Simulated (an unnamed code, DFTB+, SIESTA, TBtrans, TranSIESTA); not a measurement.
# ethenedithiolate between two Pt chains (relaxed at zero bias, lead layers held): electron transport, part 2 of 5

Which level of theory is enough for the transmission of ethenedithiolate between two Pt chains (relaxed at zero bias, lead layers held)? The current runs along the third cell vector; the first and last atoms are layers of the leads.

SIESTA 5.4.2, the unnamed code, TranSIESTA 5.4.2, TBtrans 5.4.2 and DFTB+ 25.1; PBE, numerical atomic orbitals (DZP), PseudoDojo norm-conserving files converted to PSML; other levels are named step by step (the session's first sound run).

So far. Step 2 (Relaxing the channel): The path lists 21 of the run's 22 geometries; the energy of the last one is missing from the table. From the first geometry to the last the energy changes by -1.14 eV.

## 3. The same cell by plane waves

This step: PBE, plane waves with PAW; transmission by layers (unnamed code).

Plane waves have no basis tied to the atoms, so this run checks the orbital bases from outside. It uses PAW potentials and a periodic cell whose end atoms stand for the leads. Level: PBE, plane waves with PAW; transmission by layers.

input.yaml

```yaml
crystal:
  lattice:
    - [9.389355876, 0.0, 0.0]
    - [0.0, 9.0, 0.0]
    - [0.0, 0.0, 34.2254539307]
  atoms:
    - { symbol: Pt, position: [0.5000000067, 0.5000000001, 0.0350616241] }
    - { symbol: Pt, position: [0.5000000067, 0.5000000001, 0.1051848723] }
    - { symbol: Pt, position: [0.5000000067, 0.5000000001, 0.1753081205] }
    - { symbol: Pt, position: [0.5000000067, 0.5000000001, 0.2454313687] }
    - { symbol: Pt, position: [0.432346735, 0.5000001912, 0.3145505756] }
    - { symbol: Pt, position: [0.521302311, 0.5000003905, 0.3831105271] }
    - { symbol: S, position: [0.3993096508, 0.5000001941, 0.438497289] }
    - { symbol: H, position: [0.6664693111, 0.5000004086, 0.4960780026] }
    - { symbol: C, position: [0.4376552942, 0.5000003447, 0.4882058721] }
    - { symbol: C, position: [0.5623369961, 0.5000003782, 0.5117948599] }
    - { symbol: H, position: [0.3335249656, 0.5000004049, 0.5039239528] }
    - { symbol: S, position: [0.6006803234, 0.5000003665, 0.5615038195] }
    - { symbol: Pt, position: [0.4786890463, 0.5000003923, 0.6168912085] }
    - { symbol: Pt, position: [0.5676581817, 0.5000002917, 0.6854499259] }
    - { symbol: Pt, position: [0.5000000067, 0.5000000001, 0.7545686335] }
    - { symbol: Pt, position: [0.5000000067, 0.5000000001, 0.8246918817] }
    - { symbol: Pt, position: [0.5000000067, 0.5000000001, 0.8948151299] }
    - { symbol: Pt, position: [0.5000000067, 0.5000000001, 0.9649383781] }
kpoints:
  mp_grid: { grid: [1, 1, 3] }
hamiltonian:
  xc: pbe
scf:
  occupations: { method: fermi_dirac, width: 0.05 }
output:
  transmission:
    leads: [[0, 1]]
    e_range: [-2.0, 2.0]
    de: 0.05
    kmesh: [1, 1]
    reduced_basis: true
  write_potential: true
  write_density: true
  volumetric_format: npy
```

Command:

```sh
> dft run input.yaml --threads 2 --pin off --max-ram 4096MiB --backend cpu --events-out ev --progress --plain --runs-dir out
```

Numbers of over 12 decimals in the logs are rounded to 6 here.

The program printed:

```text
Warning: the atoms were moved onto the symmetric positions of the space group found under crystal.symmetry.tolerance 1.0e-5 (fractional; no operation is sought that the atoms, as they stand in a round, miss by more than twice it, and no atom is moved by as much as it), and the run uses the moved positions. Before a round's move an operation carried an atom to 7.47e-5 Å from where it should land, the largest such dist [...]
Engine: dft, x86_64-unknown-linux-gnu
Pseudopotentials: kind: paw
Pseudopotential: Pt, paw, valence charge 18, recommended cutoff 420 eV (normal), Pt.paw
Pseudopotential: S, paw, valence charge 6, recommended cutoff 420 eV (normal), S.paw
Pseudopotential: H, paw, valence charge 1, recommended cutoff 420 eV (normal), H.paw
Pseudopotential: C, paw, valence charge 4, recommended cutoff 420 eV (normal), C.paw
Functional definition: PBE
  parameter kappa = 0.804
  parameter beta = 0.066725
  exchange = pbe_x(kappa = kappa, mu = beta*pi^2/3)
  correlation = pbe_c(beta = beta)
Crystal: 18 atoms, lattice volume = 2892.195 Å³
Basis set: ecut = 420 eV, 56499 PW (Γ)
Bands: 143, of which v1, the nominal top of the filled ones, is band 119 counted from 1 (118 counted from 0)
Symmetry: 4 space group operations
Space group: P2/m (ITA 10), of the structure as read, at distance tolerance 1.4e-4 Å
k-points: 2 of 3
Non-local potential: Pt, projectors of the file, l = 0: 3, l = 1: 2, l = 2: 2, l = 3: 1
Non-local potential: S, projectors of the file, l = 0: 2, l = 1: 2, l = 2: 2
Non-local potential: H, projectors of the file, l = 0: 2, l = 1: 1
Non-local potential: C, projectors of the file, l = 0: 2, l = 1: 2, l = 2: 1
PAW form: soft (Blöchl's): semilocal exchange-correlation on the pseudo side does not see the compensation charge
PAW one-centre angular grid: Pt, 590 points (default); XC on 64 Gauss nodes
PAW one-centre angular grid: S, 110 points (default); XC on 64 Gauss nodes
PAW one-centre angular grid: H, 110 points (default); XC on 64 Gauss nodes
PAW one-centre angular grid: C, 110 points (default); XC on 64 Gauss nodes
Initial density: superposition of atomic densities (neutral atoms: chi_scale 0, normalization atom), corrected by the library's trained network
Initial wavefunctions: pseudopotential atomic-orbital guess
Functional: x = pbe(κ = 0.804, μ = 0.219515), c = pbe(β = 0.066725)
SCF iter   1: F=—  HF=-152582.817691 eV  |F-HF|=—  |Δ(HF+E_count)|=         —  Δρ=9.08e-3  dr2=2.15e1  ethr=1.77e-3  ⟨swp⟩=7.0  Hψ=1148  notcnv=0  defer=10
preconditioner: auto → LDOS  [metal: Δε(μ)=0.003 eV  Ē_g=5.352 eV  σ=0.050 eV  W_gap=0.02  n_scr=294 (ndim 8)  ℏωp=8.2 eV  f_vac=0.773  D(μ)=32.10/eV (n_scr^D=126)  β→1.0]
SCF iter   2: F=—  HF=-152582.354373 eV  |F-HF|=—  |Δ(HF+E_count)|=   4.63e-1  Δρ=5.18e-3  dr2=9.61e-1  ethr=1.77e-3  ⟨swp⟩=2.0  Hψ=346  notcnv=0  defer=22
SCF iter   3: F=—  HF=-152582.408853 eV  |F-HF|=—  |Δ(HF+E_count)|=   5.45e-2  Δρ=2.99e-3  dr2=8.55e-1  ethr=4.04e-4  ⟨swp⟩=2.5  Hψ=427  notcnv=0  defer=22
SCF iter   4: F=—  HF=-152582.382178 eV  |F-HF|=—  |Δ(HF+E_count)|=   2.67e-2  Δρ=9.78e-4  dr2=1.37e-1  ethr=3.59e-4  ⟨swp⟩=2.0  Hψ=266  notcnv=0  defer=22
SCF iter   5: F=—  HF=-152582.380809 eV  |F-HF|=—  |Δ(HF+E_count)|=   1.37e-3  Δρ=3.64e-4  dr2=2.01e-2  ethr=5.78e-5  ⟨swp⟩=1.0  Hψ=264  notcnv=0  defer=22
SCF iter   6: F=—  HF=-152582.380806 eV  |F-HF|=—  |Δ(HF+E_count)|=   2.71e-6  Δρ=1.45e-4  dr2=2.22e-3  ethr=8.46e-6  ⟨swp⟩=2.0  Hψ=278  notcnv=0  defer=22
SCF iter   7: F=—  HF=-152582.380999 eV  |F-HF|=—  |Δ(HF+E_count)|=   1.93e-4  Δρ=6.66e-5  dr2=3.05e-4  ethr=9.35e-7  ⟨swp⟩=2.0  Hψ=360  notcnv=0  defer=22
SCF iter   8: F=—  HF=-152582.381078 eV  |F-HF|=—  |Δ(HF+E_count)|=   7.87e-5  Δρ=2.90e-5  dr2=5.76e-5  ethr=1.28e-7  ⟨swp⟩=2.0  Hψ=388  notcnv=0  defer=22
SCF iter   9: F=—  HF=-152582.382034 eV  |F-HF|=—  |Δ(HF+E_count)|=   9.56e-4  Δρ=1.67e-5  dr2=1.99e-5  ethr=2.42e-8  ⟨swp⟩=2.0  Hψ=355  notcnv=0  defer=22
SCF iter  10: F=—  HF=-152582.382036 eV  |F-HF|=—  |Δ(HF+E_count)|=   2.84e-6  Δρ=7.29e-6  dr2=3.90e-6  ethr=8.35e-9  ⟨swp⟩=2.0  Hψ=270  notcnv=0  defer=22
SCF iter  11: F=—  HF=-152582.382038 eV  |F-HF|=—  |Δ(HF+E_count)|=   1.47e-6  Δρ=3.45e-6  dr2=7.96e-7  ethr=1.64e-9  ⟨swp⟩=2.0  Hψ=340  notcnv=0  defer=22
SCF iter  12: F=-152582.382038 eV  HF=-152582.382038 eV  |F-HF|=5.94e-9  |Δ(HF+E_count)|=   3.30e-7  Δρ=1.34e-6  dr2=9.55e-8  ethr=4.20e-11  ⟨swp⟩=13.0  Hψ=982  notcnv=0
SCF 1 converged in 12 iterations: F = -152582.382038 eV  dr2 = 9.55e-8
  greatest PAW one-centre occupation: 1.000 electrons in one spin orbital (limit 2), on the Pt atom at site 15 (counted from 0), in its partial waves of l = 0
transmission: 6 of 55 steps passed
transmission: 11 of 55 steps passed
[...]
transmission: 55 of 55 steps passed
WARN: The input density's exchange-correlation potential varies sharply where the density is thin. Do not read a vacuum level from v_tot or v_xc, or from such a field of the output density. On a cell that repeats whose density bears no net charge and no dipole along the vacuum's axis use v_es (v_loc + v_h of the components); under efield.dipole_correction with no amplitude use v_es + v_field, which holds any external [...]
SCF converged after 12 iterations
the last check of whether an eigenvalue changes by more than its tolerance under the output density was not made (no_room)
Free energy (F): -152582.382038 eV
Harris-Foulkes:  -152582.382038 eV  (|F-HF|=5.94e-9)
Internal energy: -152582.176094 eV  (E = F + TS)
E sigma→0 (E₀):  -152582.279066 eV
Entropy (-TS):   -0.205944 eV (-11.441 meV/atom)
Fermi energy:    -3.933282 eV
--- Per-component energies (eV) ---
  E_band       = -7337.789608
  E_kinetic    = 8038.543243
  E_local      = -76794.269444  (includes V_loc(G=0)·N_el)
  E_nonlocal   = 2536.184898
  E_hartree    = 33143.694497
  E_xc         = -3406.772673
  E_vxc        = -3889.187026  (∫ρ·V_xc dr)
  E_paw        = -114861.643739  (= ΣΔE_a)
  E_vpaw       = -3516.454341  (= ΣTr[D̂ρ^β])
  E_aug_tail   = -0.000246  (compensation charges beyond the density's cutoff)
  E_ewald      = -1237.912631
  E_smearing   = -0.205944  (= −TS)
  E_closure    = 0.000000  (closes the sum)
  Σ components = -152582.382038   (vs F -152582.382038, Δ=0.00e0)
--- Band table (eV) ---
  k-point 0: bands = [... 115 lower, -4.1919, -4.0453, -3.9996, -3.9725, -3.9200, -3.7171, -3.7064, -3.6499, ... 20 higher]
  k-point 1: bands = [... 115 lower, -4.1882, -4.0690, -4.0452, -4.0004, -3.9218, -3.7025, -3.6483, -3.6436, ... 20 higher]
--- Transmission ---
  basis      : 737 plane waves across, 55 finite elements along
  points     : 1, standing for a mesh of 1 x 1
  energies   : 81 from -2.000000 to 2.000000 eV about the Fermi level, 0.050000 eV apart; the leads are filled to 0.000000 eV, and channels, transmission and decay are at 0.000000 eV
  crystal 0  : Pt1, at the sites [0, 1], period 2.4000 Å, over 19.20 Å; its Hamiltonian steps by up to 53.1 meV: too much for a lead, lay more layers or, if its atoms are ordered, name the step of that order
    offset         : up to 0.0000 Å between an atom of the period and one for which it stands
    channels       : 4.000000e0 a spin
    conductance    : none, the energies end too early or step too widely for 300 K: set another output.transmission.e_range or a lower de, or, where they end at an eighth of basis.ecutwfc, a higher one
  junction   : crystal 0 to crystal 0, 0.70 to 32.52 Å
    transmission   : 1.830784e-1 a spin
    conductance    : none, the energies end too early or step too widely for 300 K: set another output.transmission.e_range or a lower de, or, where they end at an eighth of basis.ecutwfc, a higher one
```

Elapsed: 26 min, on 2 threads of Intel Xeon Platinum 8559C (Emerald Rapids), shared host; peak memory 3.9 GiB; 44 min of CPU time.

This step gave:

* free energy: -152582.3820 eV
* transmission at the Fermi level: 0.1831

One spin. The transmission by energy, zero at the Fermi level:

```csv
energy (eV),transmission
-2.0000,1.18
-1.7500,1.07
-1.5000,0.687
-1.2500,0.571
-1.0000,1.43
-0.9000,1.65
-0.7500,1.19
-0.5000,0.422
-0.3500,1.08
-0.2500,0.749
0.0000,0.183
0.2500,0.192
0.5000,0.787
0.5500,0.960
0.7500,0.0153
1.0000,1.0e-4
1.2500,1.5e-5
1.5000,1.1e-5
1.7500,1.8e-4
2.0000,8.3e-4
```

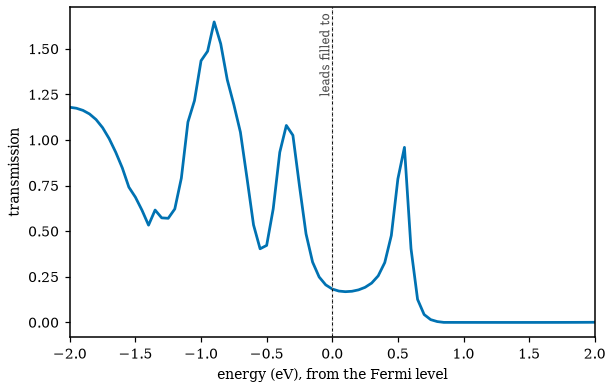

Transmission, plotted against energy.

One spin. Table of open channels of the lead by energy, zero at the Fermi level:

```csv
energy (eV),open channels of the lead
-2.0000,3
-1.7500,3
-1.5000,4
-1.2500,6
-1.0000,4
-0.7500,6
-0.5000,6
-0.2500,4
0.0000,4
0.2500,4
0.5000,3
0.7500,3
1.0000,1
1.2500,1
1.5000,1
1.7500,1
2.0000,1
```

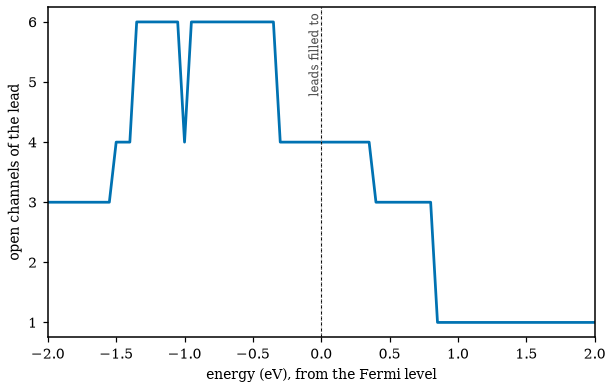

Open channels of the lead, plotted against energy.

The transmission at the Fermi level is 0.183.

The transmission at the Fermi level comes to 0.183.

## 4. The electrode

This step: PBE, numerical atomic orbitals (DZP), PseudoDojo norm-conserving files converted to PSML; periodic bulk run (SIESTA 5.4.2).

System of this step: principal layer of the lead. The cell holds 4 atoms: 4 Pt. Its edges and angles: a = 9.389 Å, b = 9.000 Å, c = 9.600 Å, α = 90.0°, β = 90.0°, γ = 90.0°. Vacuum lies along a and b. The structure's axis is c.

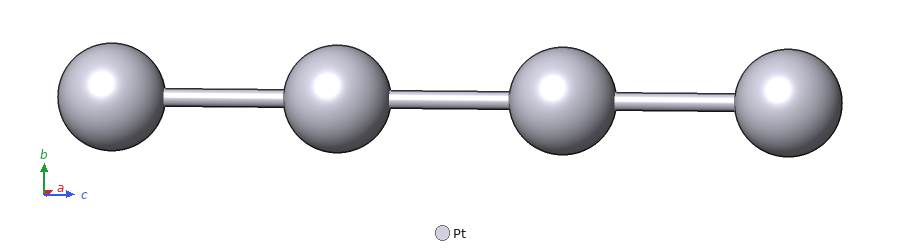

The cell of this step (platinum light grey).

The half-infinite leads enter through self-energies, which come from the Hamiltonian of one bulk principal layer. This run also gives the lead's Fermi level, to which the junction is matched.

ELEC.fdf

```
SystemLabel ELEC
NumberOfAtoms 4
NumberOfSpecies 4
%block ChemicalSpeciesLabel
  1 78 Pt
  2 16 S
  3 1 H
  4 6 C
%endblock ChemicalSpeciesLabel
LatticeConstant 1.0 Ang
%block LatticeVectors
  9.389356 0.000000 0.000000
  0.000000 9.000000 0.000000
  0.000000 0.000000 9.600000
%endblock LatticeVectors
AtomicCoordinatesFormat Ang
%block AtomicCoordinatesAndAtomicSpecies
  4.694678 4.500000 1.200000 1
  4.694678 4.500000 3.600000 1
  4.694678 4.500000 6.000000 1
  4.694678 4.500000 8.400000 1
%endblock AtomicCoordinatesAndAtomicSpecies
XC.Functional GGA
XC.Authors PBE
PAO.BasisSize DZP
PAO.EnergyShift 0.01 Ry
PAO.SplitNorm 0.15
Mesh.Cutoff 300 Ry
ElectronicTemperature 300 K
Spin non-polarized
MaxSCFIterations 200
SCF.MustConverge true
SCF.DM.Tolerance 0.0001
SCF.H.Tolerance 0.001 eV
SCF.Mixer.Method Pulay
SCF.Mixer.Weight 0.1
SCF.Mixer.History 10
WriteMullikenPop 1
%block kgrid.MonkhorstPack
  1 0 0 0.0
  0 1 0 0.0
  0 0 32 0.0
%endblock kgrid.MonkhorstPack
Diag.ParallelOverK true
TS.HS.Save true
```

Command:

```sh
> OMP_NUM_THREADS=1 mpirun -n 2 siesta ELEC.fdf > dzp.lead.out
```

The program printed:

```text
[set-up: chosen lines alone; mixer, timer, moment and ruler lines and repeats of a warning are left out throughout]
                           *  WELCOME TO SIESTA  *
reinit: Reading from file ELEC.fdf
reinit: System Label: ELEC
Semicore shell(s) with  8 electrons included in the valence for Pt
%block PAO.Basis                 # Define Basis set
# WARNING: This information might be incomplete!
Pt                    5                    # Species label, number of l-shells
 n=5   0   1                         # n, l, Nzeta
   2.496
   1.000
 n=6   0   2                         # n, l, Nzeta
   6.393      4.658
   1.000      1.000
 n=5   1   1                         # n, l, Nzeta
   2.949
   1.000
 n=6   1   1                         # n, l, Nzeta
   6.393
   1.000
 n=5   2   2                         # n, l, Nzeta
   4.859      3.270
   1.000      1.000
S                     2                    # Species label, number of l-shells
 n=3   0   2                         # n, l, Nzeta
   4.449      3.085
   1.000      1.000
 n=3   1   2 P   1                   # n, l, Nzeta, Polarization, NzetaPol
   5.501      3.851
   1.000      1.000
H                     1                    # Species label, number of l-shells
 n=1   0   2 P   1                   # n, l, Nzeta, Polarization, NzetaPol
   5.233      3.529
   1.000      1.000
C                     2                    # Species label, number of l-shells
 n=2   0   2                         # n, l, Nzeta
   4.484      3.048
   1.000      1.000
 n=2   1   2 P   1                   # n, l, Nzeta, Polarization, NzetaPol
   5.436      3.692
   1.000      1.000
%endblock PAO.Basis
siesta: System type = chain
initatomlists: Number of atoms, orbitals, and projectors:      4    76   128
redata: Spin configuration                          = none
redata: Mesh Cutoff                                 =   300.0000 Ry
redata: Max. number of SCF Iter                     =      200
Total number of electrons:    72.000000
siesta: k-grid: Number of k-points = 17
Attempting to read DM from file... Failed...
InitMesh: MESH = 100 x 96 x 108 = 1036800
InitMesh: Mesh cutoff (required, used) =   300.000   313.495 Ry
[...]
iscf     Eharris(eV)        E_KS(eV)     FreeEng(eV)     dDmax    Ef(eV) dHmax(eV)
   scf:    1   -14132.248078   -14176.090586   -14176.102959  1.696835 -1.582068 17.358994
   scf:    2   -14193.560452   -14185.300993   -14185.312904  0.422731 -2.486818 12.539875
   scf:    3   -14199.364758   -14195.280832   -14195.293567  0.929592 -5.040331  0.634752
   scf:    4   -14194.999777   -14195.197291   -14195.211030  0.116485 -5.418612  1.305389
   scf:    5   -14195.354665   -14195.307023   -14195.320004  0.074549 -5.157118  0.053898
   scf:    6   -14195.301611   -14195.304747   -14195.317659  0.009306 -5.186778  0.194309
   scf:    7   -14195.307306   -14195.307143   -14195.320179  0.016510 -5.134280  0.034545
   scf:    8   -14195.307240   -14195.307197   -14195.320235  0.001114 -5.137805  0.017138
   scf:    9   -14195.307228   -14195.307218   -14195.320252  0.001202 -5.141934  0.000249
mix: Pulay -- inversion failed, > SVD [rank/size] 4 / 8
   scf:   10   -14195.307218   -14195.307218   -14195.320252  0.000015 -5.141981  0.000025
SCF Convergence by DM+H criterion
max |DM_out - DM_in|         :     0.0000153361
max |H_out - H_in|      (eV) :     0.0000251464
SCF cycle converged after 10 iterations
[...]
siesta: E_KS(eV) =           -14195.3072
[...]
Max    0.000000    constrained
[...]
siesta: Final energy (eV):
siesta:  Band Struct. =   -2454.257536
siesta:       Kinetic =    4072.750206
siesta:       Hartree =   10496.124956
siesta:         Edftu =       0.000000
siesta:       Eso     =       0.000000
siesta:    Ext. field =       0.000000
siesta:         Exch. =   -2427.946451
siesta:         Corr. =    -151.180763
siesta:     Bulk bias =       0.000000
siesta:   Exch.-corr. =   -2579.127214
siesta:  Ion-electron =  -25675.942348
siesta:       Ion-ion =    -509.112818
siesta:       Ekinion =       0.000000
siesta: D3 dispersion =       0.000000
siesta:         Total =  -14195.307218
siesta:         Fermi =      -5.141981
[...]
WARNING: BASIS_ENTHALPY and BASIS_HARRIS_ENTHALPY files are deprecated. They will be removed in future releases.
[...]
Mulliken Atomic Populations:
Atom #   charge [q] valence [e]  Species
     1    -0.000000   18.000000  Pt
     2    -0.000000   18.000000  Pt
     3     0.000000   18.000000  Pt
     4     0.000000   18.000000  Pt
--------------------
 Total     0.000000
[...]
Job completed
Job completed
```

This step gave:

| Item | Value |
| --- | --- |
| free energy | -14195.3203 eV |
| Fermi energy | -5.142 eV |
| orbitals | 76 |
| largest coupling past the next principal layer | 0 eV |

SIESTA lists orbital radii in bohr. The longest on the lead's atoms, 6.39 bohr, is 3.38 Å, so two such orbitals overlap up to 6.77 Å; the nearest atoms of layers two apart are 12.00 Å apart. The projectors of the pseudopotentials let the Hamiltonian reach a little farther than the overlap.

A principal layer may touch only the next one. The stored Hamiltonian has no element past the next layer.

(Part 2 of 5 ends here.)

[Logs are printed without paths, hosts, clocks, repeated set-up lines and the standing remarks that a program may print on its own settings, such as how far it seeks lower states.]

[Hosts, paths, dates, database ids (printed as entryN), source tags and the programs' standing remarks are cut or masked in the printed files.]

[The hand estimate by Mott's formula is printed only where it lies within 25 % of the full integral.]
